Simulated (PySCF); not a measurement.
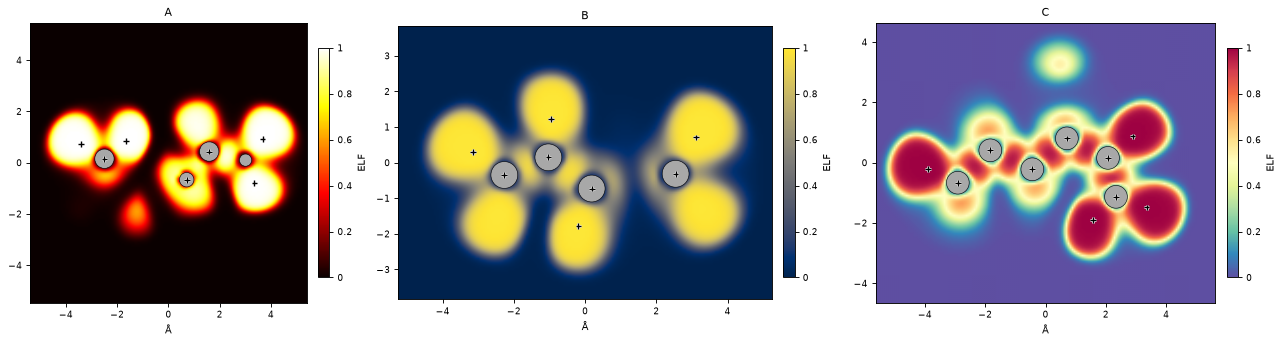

The ELF of 3 systems, each on a plane through atoms (crosses mark nuclei in the plane; grey discs cover the cores).

These are results of PBE0/pcSseg-1, SCF density, gas phase, non-relativistic (PySCF 2.14.0), not measurements.

System 1: C₈H₁₃ClO, the plane of atoms C3, C5 and C6. Geometry: GFN2-xTB.

```xyz
23

C    -2.1938   -1.6664    0.7323
C    -2.0909   -0.3673    0.5296
C    -0.8257    0.4148    0.2410
C    -0.6703    1.4928    1.3223
C     0.4189   -0.4834    0.1493
C     1.6890    0.2593   -0.2646
C     2.8492   -0.7133   -0.4420
C    -1.0577    1.1046   -1.0825
O    -1.1287    2.2652   -1.3049
Cl   -1.3013   -0.0462   -2.4108
H    -1.3548   -2.3385    0.6974
H    -3.1479   -2.1159    0.9489
H    -2.9767    0.2538    0.5798
H     0.1121    2.1966    1.0544
H    -0.4256    1.0263    2.2729
H    -1.5970    2.0503    1.4347
H     0.5755   -0.9500    1.1236
H     0.2281   -1.2716   -0.5803
H     1.5149    0.7894   -1.2035
H     1.9576    0.9980    0.4916
H     3.7543   -0.1800   -0.7211
H     2.6256   -1.4393   -1.2205
H     3.0404   -1.2520    0.4836
```

System 2: C₄H₁₃O₄PSi, the plane of atoms H21, C10 and H23. Geometry: GFN2-xTB.

```yaml
atoms:
  - { symbol: C, position_ang: [-2.7339, -0.5661, -0.3408] }
  - { symbol: C, position_ang: [-1.4112, -1.2725, -0.5819] }
  - { symbol: O, position_ang: [-0.3841, -0.3613, -0.9399] }
  - { symbol: P, position_ang: [0.3578, 0.4404, 0.2299] }
  - { symbol: O, position_ang: [0.2549, -0.1848, 1.5477] }
  - { symbol: O, position_ang: [-0.1798, 1.9129, 0.1078] }
  - { symbol: Si, position_ang: [-1.2791, 2.8332, 0.8867] }
  - { symbol: O, position_ang: [1.8190, 0.6724, -0.3396] }
  - { symbol: C, position_ang: [2.8290, -0.2460, 0.0543] }
  - { symbol: C, position_ang: [2.6758, -1.5897, -0.6371] }
  - { symbol: H, position_ang: [-3.5171, -1.2997, -0.1670] }
  - { symbol: H, position_ang: [-2.9976, 0.0414, -1.2030] }
  - { symbol: H, position_ang: [-2.6479, 0.0778, 0.5317] }
  - { symbol: H, position_ang: [-1.1100, -1.8109, 0.3225] }
  - { symbol: H, position_ang: [-1.4858, -1.9720, -1.4196] }
  - { symbol: H, position_ang: [-1.5440, 2.3338, 2.2342] }
  - { symbol: H, position_ang: [-0.6127, 4.1309, 0.8697] }
  - { symbol: H, position_ang: [-2.4981, 2.7829, 0.0732] }
  - { symbol: H, position_ang: [2.7839, -0.3794, 1.1402] }
  - { symbol: H, position_ang: [3.7734, 0.2333, -0.2183] }
  - { symbol: H, position_ang: [1.7515, -2.0604, -0.3102] }
  - { symbol: H, position_ang: [2.6375, -1.4547, -1.7152] }
  - { symbol: H, position_ang: [3.5136, -2.2345, -0.3835] }
```

System 3: C₅H₉P, the plane of atoms C1, C2 and C3. Geometry: GFN2-xTB, normal-mode sample at 300 K.

```xyz
15

C     2.6105    0.1522    0.3679
C     1.3402   -0.2201    0.5214
C     0.2582    0.2112   -0.4211
C    -0.9899    0.6796    0.3375
C    -2.1079   -0.1409   -0.5214
P    -0.6990   -1.1422   -1.3870
H     2.8452    0.9874   -0.2863
H     3.3826   -0.1499    1.0783
H     1.1678   -1.0146    1.2693
H     0.7122    1.0285   -1.0744
H    -1.1364    1.7360    0.3834
H    -0.9548    0.1797    1.3621
H    -2.6793    0.5182   -1.2305
H    -2.7740   -0.8983    0.1009
H    -0.5260   -2.0742   -0.2463
```

### Match each panel to its system.

Panel A is system 2, C₄H₁₃O₄PSi: the plane holds C, O and H. C–O (1.42 Å): the ELF peaks at about 0.90 between the atoms: a shared but strongly polarised pair. Panel B is system 3, C₅H₉P: the plane holds C and H. C–C (1.33 Å): the ELF peaks at about 0.95 between the atoms; a short, multiple covalent bond. Panel C is system 1, C₈H₁₃ClO: the plane holds C and H. C–C (1.32 Å): the ELF peaks at about 0.95 between the atoms: a short, multiple covalent bond.

Cost: 3 timed runs behind this (PBE0/pcSseg-1 NMR shielding; inputs of 15 to 23 atoms) took 18 to 66 s of wall time each, on one thread of Arm Neoverse V2 or Intel Xeon 6975P-C. The hosts were shared with other jobs.
